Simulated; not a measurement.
CH6FSi: several calculations on one system

## 1. Relaxation

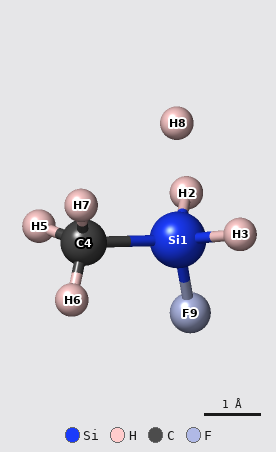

CH6FSi (multiplicity 2), before the relaxation. Style: ball-and-stick. Shown at a tilt.

The run was meant to prepare an end point of a later path (reaction) calculation, from a guessed geometry; whether the relaxed structure still is that end point isn't judged here.

Theory: UKS revPBE/6-31G*.

The input:
```yaml
crystal:
  periodic: [false, false, false]
  atoms:
    - { symbol: Si, position_ang: [0.070132, 0.229067, 0.611534] }
    - { symbol: H, position_ang: [-0.653918, -0.99156, 0.974492] }
    - { symbol: H, position_ang: [1.457687, 0.014443, 0.076645] }
    - { symbol: C, position_ang: [-0.856271, 1.549907, -0.370965] }
    - { symbol: H, position_ang: [-1.948003, 1.453257, -0.23451] }
    - { symbol: H, position_ang: [-0.558424, 2.555249, -0.014274] }
    - { symbol: H, position_ang: [-0.633214, 1.499314, -1.452657] }
    - { symbol: H, position_ang: [-0.379969, -1.105751, -0.970348] }
    - { symbol: F, position_ang: [0.144079, 0.615974, 2.186484] }
magnetization:
  spin_polarized: true
  initial_magnetization: 1
basis:
  gaussian: { orbitals: "6-31G*" }
hamiltonian:
  xc: revpbe
relax:
  f_tol: 0.03
  max_steps: 50
```

Run as
```bash
dft run input.yaml --threads 1 --pin off --max-ram 2048MiB --backend cpu --events-out ev --progress --plain --runs-dir out
```

Question: Where does the relaxation end?

Answer: H8 moves most after the best rigid fit: 1.77 Å. By element the largest moves are H 1.77 Å, F 0.48 Å, Si 0.37 Å, C 0.18 Å. Near-neighbour distances that change, for instance: Si1–H8 2.118 → 4.198 Å, Si1–H2 1.465 → 1.503 Å, Si1–F9 1.623 → 1.638 Å, C4–H6 1.108 → 1.103 Å. Among the angles between lasting bonds that change: H2–Si1–F9 88.9° → 108.1°, H2–Si1–C4 118.0° → 110.5°, H2–Si1–H3 115.2° → 109.1°. Among other motions, groups turn about Si1–C4 by about 30°. The energy falls by 10.3 kcal/mol in 11 geometry steps. Largest force component: 1.1 eV/Å at the start, 0.018 eV/Å at the end. The forces were under the threshold at step 8 (counted from 0), but the run went on from there.

History of the run:

| step | E − E(0), kcal/mol | largest force component, eV/Å |
| --- | --- | --- |
| 0 | 0.00 | 1.1029 |
| 1 | -5.48 | 0.4804 |
| 2 | -6.79 | 0.2342 |
| 3 | -7.98 | 0.1399 |
| 4 | -8.81 | 0.0881 |
| 5 | -9.33 | 0.1350 |
| 6 | -9.68 | 0.3278 |
| 7 | -9.98 | 0.1875 |
| 8 | -10.17 | 0.0281 |
| 9 | -10.27 | 0.0836 |
| 10 | -10.27 | 0.2063 |
| 11 | -10.30 | 0.0177 |

The structure at the end:

```xyz
9

Si    0.0402    0.4085    0.9335
H    -0.6871   -0.9057    0.9990
H     1.4395    0.1726    0.4395
C    -0.8675    1.6091   -0.2033
H    -1.8898    1.8151    0.1578
H    -0.3332    2.5706   -0.2900
H    -0.9478    1.1732   -1.2161
H    -0.2455   -2.0391   -2.4657
F     0.1333    1.0156    2.4515
```

The end point in the same view:

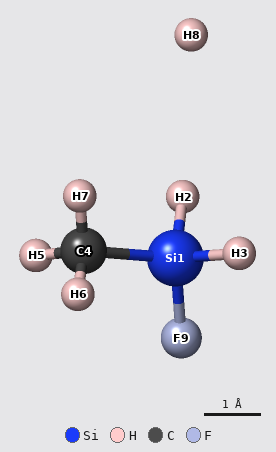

## 2. Relaxation

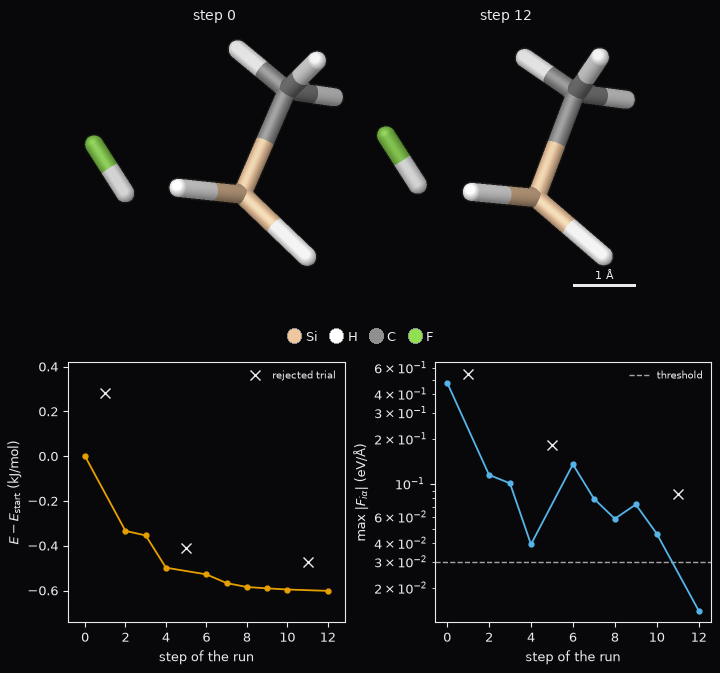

First and last geometry of a relaxation of CH$_{6}$FSi (multiplicity 2), with the history of the run. The picture is a stick view, seen at a tilt.

The run was meant to prepare an end point of a later path (reaction) calculation, from a guessed geometry; whether the relaxed structure still is that end point isn't judged here.

The calculation used an electronic-structure code, UKS revPBE/6-31G*.

Input file:
```yaml
crystal:
  periodic: [false, false, false]
  atoms:
    - { symbol: Si, position_ang: [-0.070256, -0.222816, -0.310319] }
    - { symbol: H, position_ang: [-0.187476, -0.144575, 2.345982] }
    - { symbol: H, position_ang: [1.430704, -0.127873, -0.281224] }
    - { symbol: C, position_ang: [-0.906202, 1.468504, -0.556634] }
    - { symbol: H, position_ang: [-2.004243, 1.36874, -0.582967] }
    - { symbol: H, position_ang: [-0.637739, 2.146764, 0.270376] }
    - { symbol: H, position_ang: [-0.57785, 1.927533, -1.508321] }
    - { symbol: H, position_ang: [-0.497019, -1.246162, -1.332395] }
    - { symbol: F, position_ang: [0.092181, 0.649785, 2.761901] }
magnetization:
  spin_polarized: true
  initial_magnetization: 1
basis:
  gaussian: { orbitals: "6-31G*" }
hamiltonian:
  xc: revpbe
relax:
  f_tol: 0.03
  max_steps: 50
output:
  orbitals: {}
```

Command:
```bash
dft run input.yaml --threads 1 --pin off --max-ram 2048MiB --backend cpu --events-out ev --progress --plain --runs-dir out
```

> Read the history and describe the run.

It converged. Over 9 accepted moves (12 points after the start) the energy falls by 0.60 kJ/mol. The largest force component goes from 0.48 to 0.014 eV/Å. The line search rejected the trial steps at points 1, 5, 11 of the run, counted from 0. The atom that moves furthest after the best rigid fit is H6 (0.19 Å). By element the largest moves are H 0.19 Å, F 0.16 Å, Si 0.09 Å, C 0.06 Å. Near-neighbour distances that change, for instance: H2–F9 0.939 → 0.949 Å.

| step | E − E(0), kJ/mol | largest force component, eV/Å | note |
| --- | --- | --- | --- |
| 0 | 0.00 | 0.4771 |  |
| 1 | 0.28 | 0.5483 | rejected |
| 2 | -0.33 | 0.1147 |  |
| 3 | -0.35 | 0.1007 |  |
| 4 | -0.50 | 0.0392 |  |
| 5 | -0.41 | 0.1828 | rejected |
| 6 | -0.53 | 0.1349 |  |
| 7 | -0.57 | 0.0795 |  |
| 8 | -0.58 | 0.0582 |  |
| 9 | -0.59 | 0.0726 |  |
| 10 | -0.60 | 0.0462 |  |
| 11 | -0.47 | 0.0855 | rejected |
| 12 | -0.60 | 0.0141 |  |

Limits of the set-up: the start holds two separate molecules, 2.7 Å apart at their closest, whose relative position is a soft coordinate and is computed without a dispersion correction.

## 3. Path

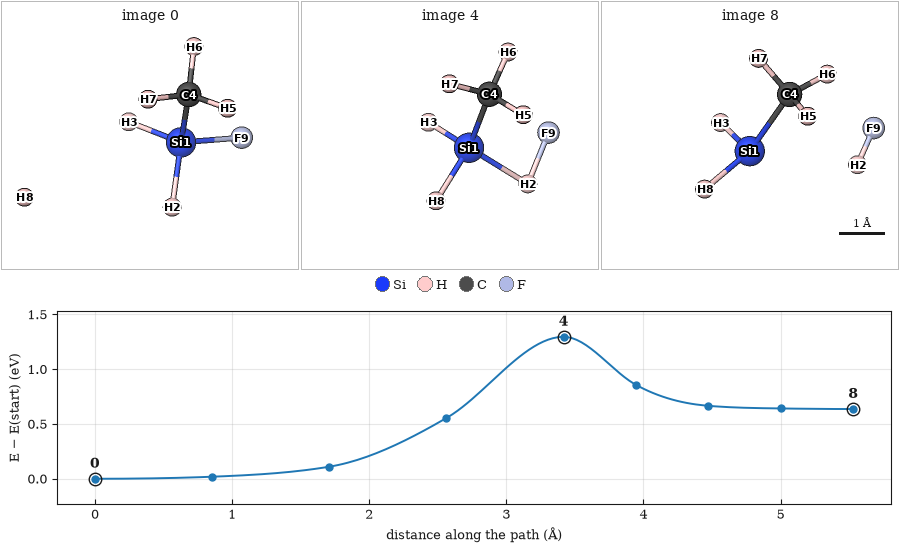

A search for the minimum-energy path of CH$_{6}$FSi (multiplicity 2), made up at the start of CH₅FSi and H by the nudged elastic band. Images are numbered from 0 (start) to 8 (end). A ball-and-stick model, seen from a free direction.

These are results of an electronic-structure code, UKS revPBE/6-31G*, not measurements. Settings: 7 movable images; climbing image; force threshold 0.03 eV/Å; iteration limit 60; starting path through a guess of the saddle point.

Describe the mechanism and the energy profile.

Breaking: Si1–F9 (1.64 → 2.10 at the top → 3.26 Å), Si1–H2 (1.50 → 1.71 at the top → 2.77 Å). Forming: H2–F9 (2.54 → 1.28 at the top → 0.95 Å), Si1–H8 (4.20 → 1.52 at the top → 1.51 Å). Forward barrier 1.30 eV, backward barrier 0.66 eV, with image 4 at the top; the reaction energy is +0.64 eV. The band converged in 19 iterations. The largest component of the band force went from 6.9 to 0.018 eV/Å. The climbing image converged on the top of the path. Its vibrational analysis gives one imaginary mode (724i cm⁻¹), as a transition state must have.

Limits of the set-up: the start holds two separate molecules, 3.5 Å apart at their closest, whose relative position is a soft coordinate and is computed without a dispersion correction.

Cost: 6.3 min on 1 thread of Arm Neoverse V1, with other jobs on the host, peak memory 0.14 GiB.
